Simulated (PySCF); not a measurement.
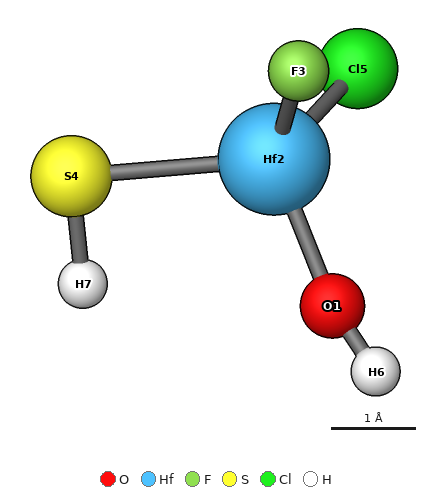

The input geometry (ball-and-stick view, seen at a tilt; atoms are numbered from 1 in the order of the input). Sticks mark near contacts. Bond lengths as drawn: Cl–Hf 2.35 Å, F–Hf 1.90 Å, Hf–O 1.89 Å, Hf–S 2.45 Å, H–O 0.95 Å and H–S 1.35 Å.

Run report: HfH2SClOF, property calculation

- system: HfH2SClOF, SMILES [OH][Hf]([F])([SH])[Cl]
- method: HF/def2-SVP, RHF, core potentials def2-svp (PySCF 2.14.0)

The geometry comes from this level: PBE0-D4/def2-TZVP.

What the program printed
```
PySCF version 2.14.0

[INPUT] num. atoms = 7
[INPUT] num. electrons = 64
[INPUT] charge = 0
[INPUT] spin (= nelec alpha-beta = 2S) = 0
[INPUT] symmetry False subgroup None
[INPUT] Mole.unit = angstrom
[INPUT] Symbol           X                Y                Z      unit          X                Y                Z       unit  Magmom
[INPUT]  1 O     -1.174300000000  -0.909700000000  -0.394300000000 AA   -2.219105388077  -1.719083855517  -0.745119010916 Bohr   0.0
[INPUT]  2 Hf     0.539800000000  -0.116800000000  -0.261600000000 AA    1.020074162040  -0.220720011349  -0.494352354186 Bohr   0.0
[INPUT]  3 F      1.910600000000  -1.408000000000  -0.040000000000 AA    3.610510733594  -2.660734383388  -0.075589044983 Bohr   0.0
[INPUT]  4 S      0.533500000000   1.314600000000   1.720700000000 AA    1.008168887455   2.484233963353   3.251651742539 Bohr   0.0
[INPUT]  5 Cl     1.002600000000   1.133900000000  -2.196600000000 AA    1.894639412489   2.142760452644  -4.150972405220 Bohr   0.0
[INPUT]  6 H     -1.939000000000  -1.444300000000  -0.585700000000 AA   -3.664178955532  -2.729331441709  -1.106812591158 Bohr   0.0
[INPUT]  7 H     -0.812000000000   1.362200000000   1.711700000000 AA   -1.534457613147   2.574184926883   3.234644207418 Bohr   0.0

nuclear repulsion = 303.234243570284
number of shells = 46
number of NR pGTOs = 191
number of NR cGTOs = 106
basis = def2-svp
ecp = {'Hf': 'def2-svp'}

******** <class 'pyscf.scf.hf.RHF'> ********
method = RHF
initial guess = minao
damping factor = 0
level_shift factor = 0
DIIS = <class 'pyscf.scf.diis.CDIIS'>
diis_start_cycle = 1
diis_space = 8
diis_damp = 0
SCF conv_tol = 1e-05
SCF conv_tol_grad = None
SCF max_cycles = 50
direct_scf = True
direct_scf_tol = 1e-13
Set gradient conv threshold to 0.00316228
Initial guess from minao.
init E= -1066.67220605289
  HOMO = -0.470472657114645  LUMO = -0.176857227052216  gap/eV = 7.98968
cycle= 1 E= -1079.73712153061  delta_E= -13.1  |g|= 0.846  |ddm|= 7.66
  HOMO = -0.389157190797631  LUMO = 0.0717946860688819  gap/eV = 12.54314
cycle= 2 E= -1079.81421313455  delta_E= -0.0771  |g|= 0.47  |ddm|= 0.848
  HOMO = -0.385976866479072  LUMO = 0.0672821142261547  gap/eV = 12.33381
cycle= 3 E= -1079.85179906682  delta_E= -0.0376  |g|= 0.0815  |ddm|= 0.325
  HOMO = -0.389872917429641  LUMO = 0.0671170542534727  gap/eV = 12.43533
cycle= 4 E= -1079.85340452233  delta_E= -0.00161  |g|= 0.0145  |ddm|= 0.0771
  HOMO = -0.388648119947616  LUMO = 0.0679109456517284  gap/eV = 12.42360
cycle= 5 E= -1079.85352238406  delta_E= -0.000118  |g|= 0.00493  |ddm|= 0.0292
  HOMO = -0.388528996305586  LUMO = 0.0676100295883165  gap/eV = 12.41218
cycle= 6 E= -1079.85353950019  delta_E= -1.71e-05  |g|= 0.00148  |ddm|= 0.0117
  HOMO = -0.38868360759586  LUMO = 0.0676326013078545  gap/eV = 12.41700
cycle= 7 E= -1079.85354066419  delta_E= -1.16e-06  |g|= 0.000427  |ddm|= 0.00262
  HOMO = -0.388671797537461  LUMO = 0.0676306430606187  gap/eV = 12.41662
```

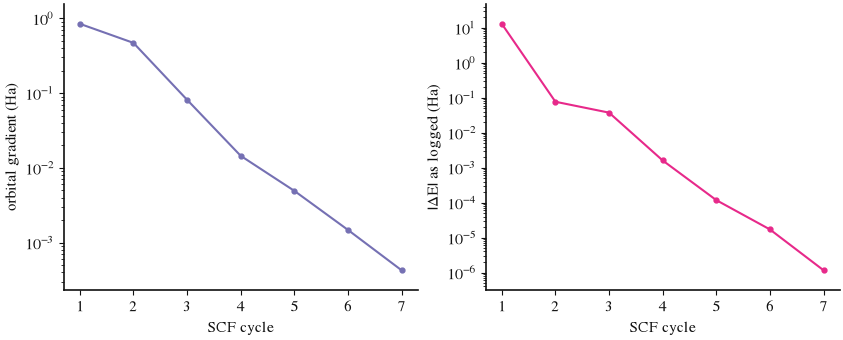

Convergence of the self-consistent field: orbital gradient and size of the energy change against the SCF cycle. The residual falls at every step.

```
Extra cycle  E= -1079.85354079037  delta_E= -1.26e-07  |g|= 0.000221  |ddm|= 0.00086
converged SCF energy = -1079.85354079037
total energy: -1079.85354079 hartree
**** SCF Summaries ****
Total Energy =                       -1079.853540790369152
Nuclear Repulsion Energy =             303.234243570284434
One-electron Energy =                -2113.153394910097632
Two-electron Energy =                  730.065610549443932
Two-electron Coulomb Energy =          807.206056660471518
DFT Exchange-Correlation Energy =      -77.140446111027586
HOMO-LUMO gap [eV] =                    12.416621852982475
**** MO energy ****
MO #1   energy= -104.784534769264  occ= 2
MO #2   energy= -91.9142024178462  occ= 2
MO #3   energy= -26.2752141312236  occ= 2
MO #4   energy= -20.5854856306634  occ= 2
MO #5   energy= -10.5487122141548  occ= 2
MO #6   energy= -8.95132076954459  occ= 2
MO #7   energy= -8.02266575500514  occ= 2
MO #8   energy= -8.02108517953794  occ= 2
MO #9   energy= -8.02106257544677  occ= 2
MO #10  energy= -6.63895073349609  occ= 2
MO #11  energy= -6.63775526900125  occ= 2
MO #12  energy= -6.63639584646174  occ= 2
MO #13  energy= -2.98498569266079  occ= 2
MO #14  energy= -1.70517856898113  occ= 2
MO #15  energy= -1.67466299057402  occ= 2
MO #16  energy= -1.65822839808681  occ= 2
MO #17  energy= -1.48431890122831  occ= 2
MO #18  energy= -1.30576989858545  occ= 2
MO #19  energy= -1.06854529219503  occ= 2
MO #20  energy= -0.950295913998943 occ= 2
MO #21  energy= -0.733400288494249 occ= 2
MO #22  energy= -0.668048842588662 occ= 2
MO #23  energy= -0.648308003407548 occ= 2
MO #24  energy= -0.647236889564486 occ= 2
MO #25  energy= -0.567583186644864 occ= 2
MO #26  energy= -0.556440197642987 occ= 2
MO #27  energy= -0.536421317666075 occ= 2
MO #28  energy= -0.513940653065046 occ= 2
MO #29  energy= -0.475997606154882 occ= 2
MO #30  energy= -0.471445556362587 occ= 2
MO #31  energy= -0.433771425536011 occ= 2
MO #32  energy= -0.388671797537461 occ= 2
MO #33  energy= 0.0676306430606187 occ= 0
MO #34  energy= 0.0823018905002272 occ= 0
MO #35  energy= 0.096768776544837  occ= 0
MO #36  energy= 0.100924116356128  occ= 0
MO #37  energy= 0.114503501847807  occ= 0
MO #38  energy= 0.116008206490533  occ= 0
MO #39  energy= 0.136569222428283  occ= 0
MO #40  energy= 0.13796500287723   occ= 0
MO #41  energy= 0.16954387549164   occ= 0
MO #42  energy= 0.204989129925767  occ= 0
MO #43  energy= 0.256208675186467  occ= 0
MO #44  energy= 0.268283013057649  occ= 0
MO #45  energy= 0.302728760330538  occ= 0
MO #46  energy= 0.308115377101304  occ= 0
MO #47  energy= 0.32359656457931   occ= 0
MO #48  energy= 0.334237618461354  occ= 0
MO #49  energy= 0.340530947646228  occ= 0
MO #50  energy= 0.55083929730493   occ= 0
MO #51  energy= 0.656152526170558  occ= 0
MO #52  energy= 0.689085339533977  occ= 0
MO #53  energy= 0.69152792760893   occ= 0
MO #54  energy= 0.761030486133139  occ= 0
MO #55  energy= 0.776483855768956  occ= 0
MO #56  energy= 0.793120607146055  occ= 0
MO #57  energy= 0.810666099402868  occ= 0
MO #58  energy= 0.840054209696862  occ= 0
MO #59  energy= 0.865989500132594  occ= 0
MO #60  energy= 0.889642839121449  occ= 0
MO #61  energy= 0.913511267469827  occ= 0
MO #62  energy= 0.941529260589192  occ= 0
MO #63  energy= 0.972411068236053  occ= 0
MO #64  energy= 1.03408144249779   occ= 0
MO #65  energy= 1.03994086661725   occ= 0
MO #66  energy= 1.05056987931831   occ= 0
MO #67  energy= 1.06435512573896   occ= 0
MO #68  energy= 1.1109614070738    occ= 0
MO #69  energy= 1.14109272784971   occ= 0
MO #70  energy= 1.15583308055289   occ= 0
MO #71  energy= 1.18282829643353   occ= 0
MO #72  energy= 1.20502676027408   occ= 0
MO #73  energy= 1.24126012651794   occ= 0
MO #74  energy= 1.26323384866223   occ= 0
MO #75  energy= 1.2924816519581    occ= 0
MO #76  energy= 1.31803726564888   occ= 0
MO #77  energy= 1.33499217884941   occ= 0
MO #78  energy= 1.33651993062779   occ= 0
MO #79  energy= 1.38156097324787   occ= 0
MO #80  energy= 1.40588066190259   occ= 0
MO #81  energy= 1.43056775347524   occ= 0
MO #82  energy= 1.51949582996624   occ= 0
MO #83  energy= 1.63693003572755   occ= 0
MO #84  energy= 1.65928866641931   occ= 0
MO #85  energy= 1.67930726094799   occ= 0
MO #86  energy= 1.70179429498026   occ= 0
MO #87  energy= 1.78378086374543   occ= 0
MO #88  energy= 1.82557877725774   occ= 0
MO #89  energy= 1.83690691759748   occ= 0
MO #90  energy= 1.89041209058567   occ= 0
MO #91  energy= 2.04598896232498   occ= 0
MO #92  energy= 2.12109946617772   occ= 0
MO #93  energy= 2.50248410530928   occ= 0
MO #94  energy= 2.62690385015955   occ= 0
MO #95  energy= 2.96759120388612   occ= 0
MO #96  energy= 2.96815028938308   occ= 0
MO #97  energy= 3.33960734531258   occ= 0
MO #98  energy= 3.36538176523444   occ= 0
MO #99  energy= 3.46985574510613   occ= 0
MO #100 energy= 3.47095813087313   occ= 0
MO #101 energy= 3.57192645031399   occ= 0
MO #102 energy= 3.59802661379421   occ= 0
MO #103 energy= 3.7726866418113    occ= 0
MO #104 energy= 4.1283861197484    occ= 0
MO #105 energy= 71.9968503574665   occ= 0
MO #106 energy= 706.969182636198   occ= 0
 ** Mulliken pop on meta-lowdin orthogonal AOs  **
 ** Mulliken pop  **
pop of  0 O 1s            1.99975
pop of  0 O 2s            1.57292
pop of  0 O 3s            0.00719
pop of  0 O 2px           1.46439
pop of  0 O 2py           1.74255
pop of  0 O 2pz           1.86672
pop of  0 O 3px           0.00624
pop of  0 O 3py           0.01149
pop of  0 O 3pz           0.01405
pop of  0 O 3dxy          0.00175
pop of  0 O 3dyz          0.00018
pop of  0 O 3dz^2         0.00054
pop of  0 O 3dxz          0.00045
pop of  0 O 3dx2-y2       0.00031
pop of  1 Hf 5s           1.85509
pop of  1 Hf 6s           0.38959
pop of  1 Hf 7s           0.01560
pop of  1 Hf 8s           0.06009
pop of  1 Hf 9s           0.00500
pop of  1 Hf 10s          0.08161
pop of  1 Hf 5px          1.09025
pop of  1 Hf 5py          1.08028
pop of  1 Hf 5pz          1.11425
pop of  1 Hf 6px          0.70251
pop of  1 Hf 6py          0.70349
pop of  1 Hf 6pz          0.69658
pop of  1 Hf 7px          0.49749
pop of  1 Hf 7py          0.50454
pop of  1 Hf 7pz          0.48727
pop of  1 Hf 5dxy         0.22703
pop of  1 Hf 5dyz         0.10475
pop of  1 Hf 5dz^2        0.15291
pop of  1 Hf 5dxz         0.26151
pop of  1 Hf 5dx2-y2      0.29462
pop of  1 Hf 6dxy         0.01531
pop of  1 Hf 6dyz         0.01568
pop of  1 Hf 6dz^2        0.01567
pop of  1 Hf 6dxz         0.01733
pop of  1 Hf 6dx2-y2      0.02588
pop of  1 Hf 5f-3         0.00380
pop of  1 Hf 5f-2         0.00428
pop of  1 Hf 5f-1         0.00483
pop of  1 Hf 5f+0         0.00208
pop of  1 Hf 5f+1         0.00245
pop of  1 Hf 5f+2         0.00417
pop of  1 Hf 5f+3         0.00371
pop of  2 F 1s            1.99982
pop of  2 F 2s            1.86263
pop of  2 F 3s            0.00385
pop of  2 F 2px           1.80444
pop of  2 F 2py           1.82026
pop of  2 F 2pz           1.92020
pop of  2 F 3px           0.00373
pop of  2 F 3py           0.00374
pop of  2 F 3pz           0.00497
pop of  2 F 3dxy          0.00073
pop of  2 F 3dyz          0.00044
pop of  2 F 3dz^2         0.00028
pop of  2 F 3dxz          0.00048
pop of  2 F 3dx2-y2       0.00090
pop of  3 S 1s            2.00000
pop of  3 S 2s            1.99998
pop of  3 S 3s            1.77616
pop of  3 S 4s            0.00912
pop of  3 S 2px           1.99997
pop of  3 S 2py           1.99996
pop of  3 S 2pz           1.99994
pop of  3 S 3px           1.21544
pop of  3 S 3py           1.76677
pop of  3 S 3pz           1.63877
pop of  3 S 4px           0.00401
pop of  3 S 4py           0.00741
pop of  3 S 4pz           0.00510
pop of  3 S 3dxy          0.00097
pop of  3 S 3dyz          0.00584
pop of  3 S 3dz^2         0.00818
pop of  3 S 3dxz          0.00150
pop of  3 S 3dx2-y2       0.00989
pop of  4 Cl 1s           2.00000
pop of  4 Cl 2s           1.99996
pop of  4 Cl 3s           1.92625
pop of  4 Cl 4s           0.00437
pop of  4 Cl 2px          1.99999
pop of  4 Cl 2py          1.99997
pop of  4 Cl 2pz          1.99993
pop of  4 Cl 3px          1.93443
pop of  4 Cl 3py          1.84082
pop of  4 Cl 3pz          1.69499
pop of  4 Cl 4px          0.00369
pop of  4 Cl 4py          0.00387
pop of  4 Cl 4pz          0.00314
pop of  4 Cl 3dxy         0.00128
pop of  4 Cl 3dyz         0.00421
pop of  4 Cl 3dz^2        0.00390
pop of  4 Cl 3dxz         0.00256
pop of  4 Cl 3dx2-y2      0.00133
pop of  5 H 1s            0.62112
pop of  5 H 2s            0.01962
pop of  5 H 2px           0.00187
pop of  5 H 2py           0.00147
pop of  5 H 2pz           0.00094
pop of  6 H 1s            0.90821
pop of  6 H 2s            0.01069
pop of  6 H 2px           0.00566
pop of  6 H 2py           0.00098
pop of  6 H 2pz           0.00105
 ** Mulliken atomic charges  **
charge of    0O =     -0.68854
charge of    1Hf =      1.56034
charge of    2F =     -0.42651
charge of    3S =     -0.44900
charge of    4Cl =     -0.42469
charge of    5H =      0.35499
charge of    6H =      0.07341
Dipole moment(X, Y, Z, Debye): -3.43472, -1.60258, -0.22883
Traceless quadrupole moment (Debye*A):
```

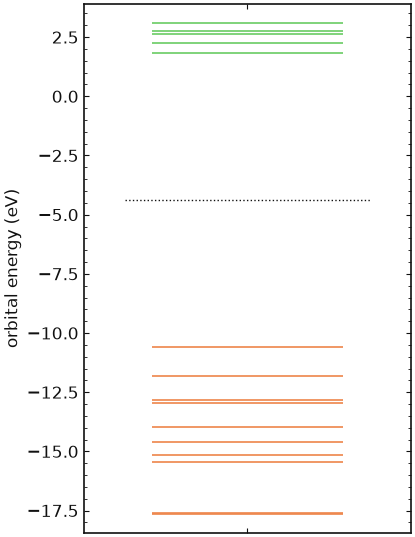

Orbital energies near the frontier; the dotted line parts filled from empty levels, and levels within 0.02 eV of each other stand side by side. Highest filled −10.58 eV, lowest empty 1.84 eV, 12.42 eV apart.

The run was set up as follows.

Input file (input.py)
```python
# [OH][Hf]([F])([SH])[Cl]
from pyscf import gto

mol = gto.M(
    atom='''
O   -1.174300  -0.909700  -0.394300
Hf   0.539800  -0.116800  -0.261600
F    1.910600  -1.408000  -0.040000
S    0.533500   1.314600   1.720700
Cl   1.002600   1.133900  -2.196600
H   -1.939000  -1.444300  -0.585700
H   -0.812000   1.362200   1.711700
''',
    basis='def2-svp',
    verbose=4,
    charge=0,
    ecp={'Hf': 'def2-svp'},
    max_memory=1860,
    spin=0,
)

hf = mol.RHF()
hf.conv_tol = 1e-05
hf.kernel()

e_final = hf.e_tot
print(f'total energy: {e_final:.8f} hartree')
hf.analyze()
quad = hf.quad_moment()
```

Command:
```bash
OMP_NUM_THREADS=1 python input.py
```

Results in brief

| quantity | value |
| --- | --- |
| outcome | converged |
| total energy | −1079.853541 hartree |
| basis functions | 106 |
| HOMO | −10.58 eV |
| LUMO | 1.84 eV |
| dipole moment | 3.80 D |
| hardware | 1 thread of Arm Neoverse V2, 24 GiB of memory available, shared host |
| wall time | 2.3 s |
| peak memory | 0.24 GiB |
